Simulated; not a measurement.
## Geometry relaxation of C3H9B (charge +1) (part 1 of 2)

- system: C3H9B, charge +1, multiplicity 2
- method: B3LYP/def2-SVP, UKS

The geometry comes from this level: PBE0-D4/def2-TZVP. Figures and captions count atoms from 1; the log counts them from 0 in places.

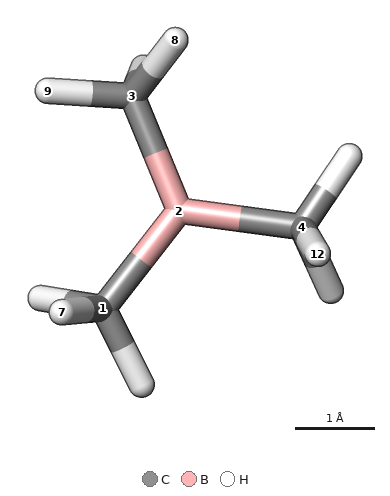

Fig. 1: The input geometry (stick view, seen at a tilt; atoms are numbered from 1 in the order of the input).

**Summary**

```json
{"quantity": "outcome", "value": "converged"}
{"quantity": "total energy", "value": "−144.149276 hartree"}
{"quantity": "basis functions", "value": "101"}
{"quantity": "largest force", "value": "0.009 eV/Å"}
{"quantity": "⟨S²⟩", "value": "0.753"}
{"quantity": "SCF solution under orbital rotations", "value": "stable"}
{"quantity": "hardware", "value": "1 thread of Arm Neoverse V2, 112 GiB of memory available, shared host"}
{"quantity": "wall time", "value": "3 min"}
{"quantity": "peak memory", "value": "0.27 GiB"}
```

**The input**
```yaml
crystal:
  periodic: [false, false, false]
  atoms:
    - {symbol: C, position_ang: [-0.854410, 1.203250, -0.526250]}
    - {symbol: B, position_ang: [0.009670, -0.001820, -0.012960]}
    - {symbol: C, position_ang: [1.025940, 0.218020, 1.160910]}
    - {symbol: C, position_ang: [-0.157970, -1.424520, -0.651290]}
    - {symbol: H, position_ang: [-1.389200, 1.030580, -1.462480]}
    - {symbol: H, position_ang: [-0.260570, 2.119020, -0.618160]}
    - {symbol: H, position_ang: [-1.603200, 1.429680, 0.246020]}
    - {symbol: H, position_ang: [1.086650, -0.636310, 1.841660]}
    - {symbol: H, position_ang: [0.876090, 1.133000, 1.738570]}
    - {symbol: H, position_ang: [2.022550, 0.291940, 0.699870]}
    - {symbol: H, position_ang: [-0.238440, -1.389520, -1.742070]}
    - {symbol: H, position_ang: [-1.123710, -1.821720, -0.305050]}
    - {symbol: H, position_ang: [0.606590, -2.151600, -0.368790]}
basis:
  gaussian: {orbitals: def2-SVP}
magnetization: {spin_polarized: true, initial_magnetization: 1}
total_charge: 1
hamiltonian: {xc: {name: B3LYP}}
relax: {}
```

Launch command:
```bash
dft run run.yaml --threads 1 --pin off --max-ram 3480MiB --events-out events.jsonl --progress --plain --runs-dir runs
```

**Output**
```
The last accepted step is kept in runs//last_step.txt (removed where the run ends without a failure and the disk answers)
Functional definition: B3LYP
  name "B3LYP"
  parameter a0 = 0.2
  parameter ax = 0.72
  parameter ac = 0.81
  exchange = (1 - a0 - ax)*slater_x + ax*b88_x + a0*exact_x
  correlation = (1 - ac)*vwn_rpa_c + ac*lyp_c
1154 factors; integrals over basis functions are off by at most 3.3e-4 eV
mean field evaluation 1: about -3907.4558 eV, gradient 5.4e1 eV
mean field evaluation 2: about -3905.8613 eV, gradient 5.4e1 eV
mean field evaluation 4: about -3921.5717 eV, gradient 2.0e0 eV
mean field evaluation 8: about -3921.6181 eV, gradient 1.4e-1 eV
mean field evaluation 16: about -3921.6194 eV, gradient 3.7e-2 eV
mean field evaluation 32: about -3921.6045 eV, gradient 2.0e-1 eV
mean field evaluation 64: about -3921.6079 eV, gradient 9.4e-2 eV
mean field -3921.61948298 eV, -144.1168578304 hartree, gradient 6.0e-6 eV, S^2 0.752943; 3 other end points of the search recorded, 0 dependent functions left out
the calculation of the forces begins
reference -3921.61973610 eV, -144.1168671324 hartree; 16, 15 occupied and 85, 86 virtual orbitals, 1154 factors
relax step   1: F+E_penalty+E_count = -3921.61948298 eV  Δ(F+E_penalty+E_count) = +0.000e0 eV  max|allowed force component| = 4.839e0 eV/Å  Δτ_max = 0.0000 Å  (242 SCF iters, accepted)
these checks for a lower state are left out or cut short: starts, cluster_reference, orbital_swaps, neighbouring_geometries, increment
1154 factors; integrals over basis functions are off by at most 3.6e-4 eV
mean field -3922.24516837 eV, -144.1398513442 hartree, gradient 1.5e-5 eV, S^2 0.752984; 1 other end points of the search recorded, 0 dependent functions left out
[... from here on the field's lines of each further geometry are left out, up to the last ...]
relax step   2: F+E_penalty+E_count = -3922.24516837 eV  Δ(F+E_penalty+E_count) = -6.257e-1 eV  max|allowed force component| = 2.098e0 eV/Å  Δτ_max = 0.1927 Å  (41 SCF iters, accepted)
relax step   3: F+E_penalty+E_count = -3922.39977036 eV  Δ(F+E_penalty+E_count) = -1.546e-1 eV  max|allowed force component| = 9.224e-1 eV/Å  Δτ_max = 0.0772 Å  (33 SCF iters, accepted)
relax step   4: F+E_penalty+E_count = -3922.45459729 eV  Δ(F+E_penalty+E_count) = -5.483e-2 eV  max|allowed force component| = 1.844e-1 eV/Å  Δτ_max = 0.0726 Å  (32 SCF iters, accepted)
relax step   5: F+E_penalty+E_count = -3922.46180025 eV  Δ(F+E_penalty+E_count) = -7.203e-3 eV  max|allowed force component| = 1.318e-1 eV/Å  Δτ_max = 0.0499 Å  (31 SCF iters, accepted)
relax step   6: F+E_penalty+E_count = -3922.46637071 eV  Δ(F+E_penalty+E_count) = -4.570e-3 eV  max|allowed force component| = 2.645e-1 eV/Å  Δτ_max = 0.0796 Å  (31 SCF iters, accepted)
relax step   7: F+E_penalty+E_count = -3922.47271460 eV  Δ(F+E_penalty+E_count) = -6.344e-3 eV  max|allowed force component| = 1.830e-1 eV/Å  Δτ_max = 0.0926 Å  (31 SCF iters, accepted)
relax step   8: F+E_penalty+E_count = -3922.47752975 eV  Δ(F+E_penalty+E_count) = -4.815e-3 eV  max|allowed force component| = 1.887e-1 eV/Å  Δτ_max = 0.0811 Å  (31 SCF iters, accepted)
relax step   9: F+E_penalty+E_count = -3922.48347609 eV  Δ(F+E_penalty+E_count) = -5.946e-3 eV  max|allowed force component| = 1.609e-1 eV/Å  Δτ_max = 0.0503 Å  (31 SCF iters, accepted)
relax step  10: F+E_penalty+E_count = -3922.46744231 eV  Δ(F+E_penalty+E_count) = +1.603e-2 eV  max|allowed force component| = 4.947e-1 eV/Å  Δτ_max = 0.1942 Å  (32 SCF iters, rejected (line search))
relax step  11: F+E_penalty+E_count = -3922.49331309 eV  Δ(F+E_penalty+E_count) = -9.837e-3 eV  max|allowed force component| = 1.146e-1 eV/Å  Δτ_max = 0.0968 Å  (31 SCF iters, accepted)
relax step  12: F+E_penalty+E_count = -3922.49187011 eV  Δ(F+E_penalty+E_count) = +1.443e-3 eV  max|allowed force component| = 3.050e-1 eV/Å  Δτ_max = 0.0969 Å  (31 SCF iters, rejected (line search))
relax step  13: F+E_penalty+E_count = -3922.49615514 eV  Δ(F+E_penalty+E_count) = -2.842e-3 eV  max|allowed force component| = 6.203e-2 eV/Å  Δτ_max = 0.0466 Å  (31 SCF iters, accepted)
relax step  14: F+E_penalty+E_count = -3922.49701334 eV  Δ(F+E_penalty+E_count) = -8.582e-4 eV  max|allowed force component| = 1.765e-1 eV/Å  Δτ_max = 0.0497 Å  (30 SCF iters, accepted)
relax step  15: F+E_penalty+E_count = -3922.49853961 eV  Δ(F+E_penalty+E_count) = -1.526e-3 eV  max|allowed force component| = 9.693e-2 eV/Å  Δτ_max = 0.0584 Å  (31 SCF iters, accepted)
relax step  16: F+E_penalty+E_count = -3922.49964744 eV  Δ(F+E_penalty+E_count) = -1.108e-3 eV  max|allowed force component| = 5.036e-2 eV/Å  Δτ_max = 0.0128 Å  (27 SCF iters, accepted)
relax step  17: F+E_penalty+E_count = -3922.50044079 eV  Δ(F+E_penalty+E_count) = -7.934e-4 eV  max|allowed force component| = 3.258e-2 eV/Å  Δτ_max = 0.0283 Å  (31 SCF iters, accepted)
relax step  18: F+E_penalty+E_count = -3922.50079313 eV  Δ(F+E_penalty+E_count) = -3.523e-4 eV  max|allowed force component| = 4.258e-2 eV/Å  Δτ_max = 0.0517 Å  (30 SCF iters, accepted)
relax step  19: F+E_penalty+E_count = -3922.50103277 eV  Δ(F+E_penalty+E_count) = -2.396e-4 eV  max|allowed force component| = 1.535e-2 eV/Å  Δτ_max = 0.0135 Å  (25 SCF iters, accepted)
relax step  20: F+E_penalty+E_count = -3922.50099730 eV  Δ(F+E_penalty+E_count) = +3.547e-5 eV  max|allowed force component| = 2.100e-2 eV/Å  Δτ_max = 0.0056 Å  (26 SCF iters, rejected (line search))
relax step  21: F+E_penalty+E_count = -3922.50108347 eV  Δ(F+E_penalty+E_count) = -5.071e-5 eV  max|allowed force component| = 6.552e-3 eV/Å  Δτ_max = 0.0027 Å  (26 SCF iters, accepted)
relax step  22: F+E_penalty+E_count = -3922.50116651 eV  Δ(F+E_penalty+E_count) = -8.304e-5 eV  max|allowed force component| = 2.621e-2 eV/Å  Δτ_max = 0.0169 Å  (26 SCF iters, accepted)
relax step  23: F+E_penalty+E_count = -3922.50128019 eV  Δ(F+E_penalty+E_count) = -1.137e-4 eV  max|allowed force component| = 1.524e-2 eV/Å  Δτ_max = 0.0327 Å  (30 SCF iters, accepted)
relax step  24: F+E_penalty+E_count = -3922.50134209 eV  Δ(F+E_penalty+E_count) = -6.191e-5 eV  max|allowed force component| = 1.188e-2 eV/Å  Δτ_max = 0.0097 Å  (25 SCF iters, accepted)
the calculation of the forces begins
reference -3922.50163281 eV, -144.1492762389 hartree; 16, 15 occupied and 85, 86 virtual orbitals, 1154 factors
relax step  25: F+E_penalty+E_count = -3922.50138064 eV  Δ(F+E_penalty+E_count) = -3.854e-5 eV  max|allowed force component| = 7.627e-3 eV/Å  Δτ_max = 0.0132 Å  (24 SCF iters, accepted)
```

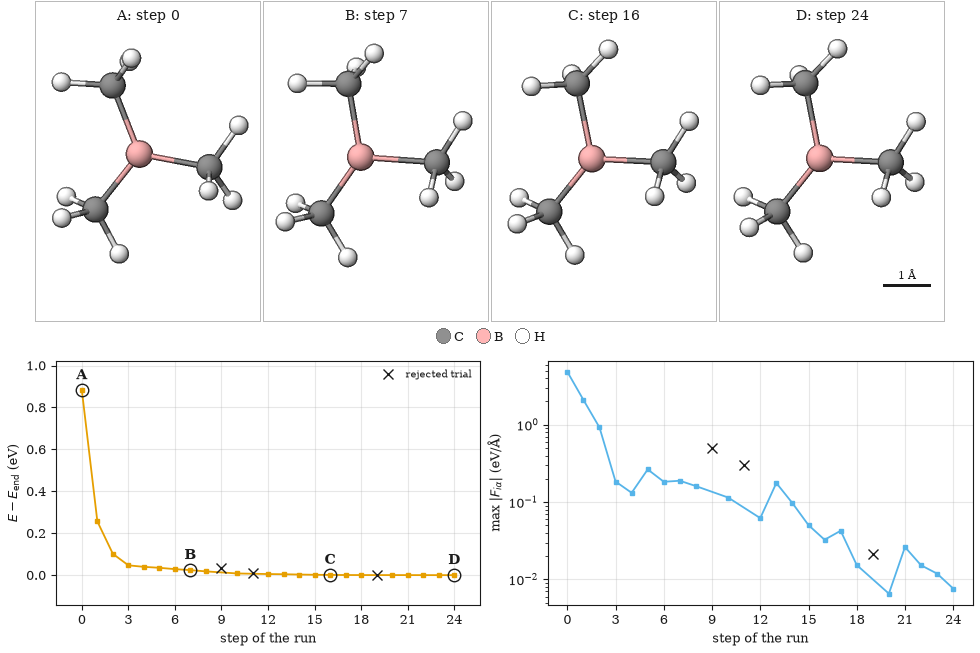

Fig. 2: Frames of the relaxation (ball-and-stick view, seen at a tilt) above the curves, on which the letters mark them (the first geometry is step 0 here and step 1 in the log).

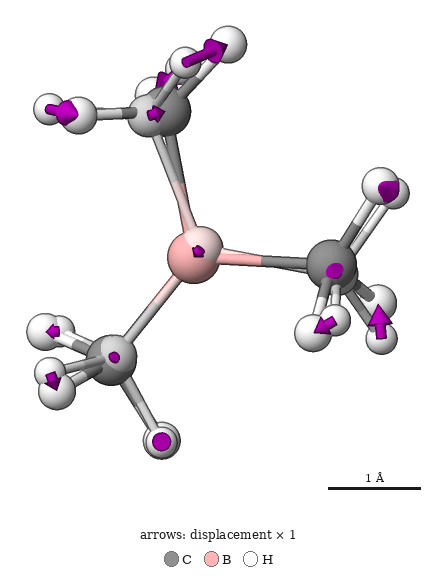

Fig. 3: Start (faint) and end (solid) with the displacements as pink arrows, at true length (ball-and-stick view, seen at a tilt). The two geometries are laid on each other by the best rigid fit. The energy falls by 0.882 eV in 24 geometry steps. Largest force component: 4.8 eV/Å at the start, 0.0076 eV/Å at the end. The line search rejected the trial steps at points 9, 11, 19 (counted from 0) and went back. The largest move after the best rigid fit is that of H8, 0.68 Å. Largest moves by element: H 0.68 Å, C 0.20 Å, B 0.13 Å. Distances before and after: B2–C3 1.568 → 1.632 Å, C1–B2 1.569 → 1.521 Å, C3–H9 1.092 → 1.110 Å, C1–H5 1.092 → 1.103 Å. Among the angles that change: C3–B2–C4 120.1° → 102.3°, B2–C3–H9 115.1° → 97.9°, B2–C4–H11 112.6° → 98.3°. (Atoms are counted from 1 in the order of the input.)

```
1154 factors; integrals over basis functions are off by at most 3.7e-4 eV
mean field -3922.50138064 eV, -144.1492669715 hartree, gradient 1.4e-5 eV, S^2 0.753182; 1 other end points of the search recorded, 0 dependent functions left out
the calculation of the forces begins
reference -3922.50163281 eV, -144.1492762389 hartree; 16, 15 occupied and 85, 86 virtual orbitals, 1154 factors
Total energy: -3922.50163281 eV, -144.1492762389 hartree
Atom 0 at    -0.858653     1.281570    -0.577103 Å, force     0.001808    -0.003291    -0.000312 eV/Å
Atom 1 at    -0.053072     0.100103    -0.058667 Å, force    -0.007627     0.003434     0.002858 eV/Å
Atom 2 at     1.137446     0.086042     1.057643 Å, force     0.003169    -0.006015     0.003970 eV/Å
Atom 3 at    -0.187441    -1.479200    -0.445056 Å, force    -0.001262    -0.005113     0.003196 eV/Å
Atom 4 at    -1.248793     1.130247    -1.597952 Å, force     0.000581     0.001006     0.001273 eV/Å
Atom 5 at    -0.304289     2.234936    -0.545504 Å, force    -0.000528     0.001008    -0.000981 eV/Å
Atom 6 at    -1.740953     1.405585     0.085284 Å, force     0.001707    -0.000814    -0.001887 eV/Å
Atom 7 at     1.599448    -0.831952     1.433172 Å, force    -0.001376     0.004966    -0.002884 eV/Å
Atom 8 at     0.597513     0.625159     1.863768 Å, force     0.001396    -0.000692    -0.003762 eV/Å
Atom 9 at     1.873318     0.713097     0.514017 Å, force    -0.000766    -0.000406     0.001640 eV/Å
Atom 10 at     0.082187    -1.405341    -1.518361 Å, force    -0.000367     0.001162    -0.001007 eV/Å
Atom 11 at    -1.277018    -1.588947    -0.263519 Å, force     0.003904     0.001499    -0.000723 eV/Å
Atom 12 at     0.380295    -2.271299     0.052258 Å, force    -0.000638     0.003255    -0.001381 eV/Å
Dipole moment:     0.086865    -0.142733     0.072855 e Å
```

**Trajectory as extended XYZ (Å, eV, eV/Å), 17 of the 25 frames kept, from step=1 to step=25**
```
13
Properties=species:S:1:pos:R:3:forces:R:3 step=1 energy=-3921.61948
C    -0.8544    1.2032   -0.5262   -0.3409  -1.2526  -0.5914
B     0.0097   -0.0018   -0.0130   -0.2880   4.8388   1.5221
C     1.0259    0.2180    1.1609    1.0133  -2.0327  -0.0806
C    -0.1580   -1.4245   -0.6513   -0.2010  -3.3570  -1.2531
H    -1.3892    1.0306   -1.4625   -0.3717   0.3673  -0.3518
H    -0.2606    2.1190   -0.6182    0.7927   0.1038  -0.3132
H    -1.6032    1.4297    0.2460   -0.4024  -0.4277   0.3796
H     1.0866   -0.6363    1.8417    0.1731  -0.1064   0.3555
H     0.8761    1.1330    1.7386   -0.8556   0.5781   0.0426
H     2.0225    0.2919    0.6999    0.2283  -0.1312  -0.2961
H    -0.2384   -1.3895   -1.7421    0.1657   0.6980  -0.3194
H    -1.1237   -1.8217   -0.3050   -0.4039   0.4916   0.5534
H     0.6066   -2.1516   -0.3688    0.4904   0.2301   0.3523
13
Properties=species:S:1:pos:R:3:forces:R:3 step=3 energy=-3922.39977
C    -0.9144    1.2144   -0.5922    0.2401  -0.0255   0.1363
B    -0.0036    0.1512    0.0327   -0.1924   0.5132  -0.0401
C     1.0743    0.1034    1.1653   -0.0222  -0.0523  -0.1164
C    -0.1339   -1.4261   -0.6131   -0.0942  -0.9224  -0.1399
H    -1.4946    0.9938   -1.5023    0.0984  -0.0933   0.0782
H    -0.2528    2.0874   -0.8022   -0.2267  -0.0057   0.1082
H    -1.6359    1.4643    0.2185    0.0684   0.1782  -0.0859
H     1.1752   -0.8117    1.7711   -0.0354   0.1254  -0.0538
H     0.7677    0.9604    1.8163    0.1027  -0.1100  -0.0745
H     2.0465    0.3031    0.6638   -0.1278   0.0478   0.1137
H    -0.1587   -1.2709   -1.7066    0.0907   0.1323   0.1569
H    -1.1335   -1.6750   -0.1904    0.2297   0.1315  -0.0050
H     0.6638   -2.0944   -0.2611   -0.1313   0.0810  -0.0775
13
Properties=species:S:1:pos:R:3:forces:R:3 step=4 energy=-3922.45460
C    -0.9134    1.2372   -0.5789   -0.0366   0.1335   0.0542
B    -0.0220    0.1709    0.0293    0.0306  -0.1844  -0.1229
C     1.0651    0.0959    1.1393   -0.0208   0.0912   0.0452
C    -0.1234   -1.4901   -0.6058   -0.1805   0.0730   0.0208
H    -1.4893    0.9877   -1.4825    0.0262  -0.0292   0.0358
H    -0.2718    2.1191   -0.7981   -0.1232  -0.0327   0.0445
H    -1.6298    1.5352    0.2208    0.0671   0.0499  -0.1236
H     1.1794   -0.8239    1.7293    0.0188   0.0387  -0.0198
H     0.7485    0.9329    1.8111    0.1101  -0.1059  -0.0550
H     2.0297    0.3402    0.6470   -0.0783  -0.0078   0.0747
H    -0.0951   -1.2633   -1.6874    0.0476  -0.0158   0.1568
H    -1.1344   -1.6791   -0.1866    0.1832   0.0018  -0.0697
H     0.6565   -2.1627   -0.2377   -0.0441  -0.0123  -0.0407
```
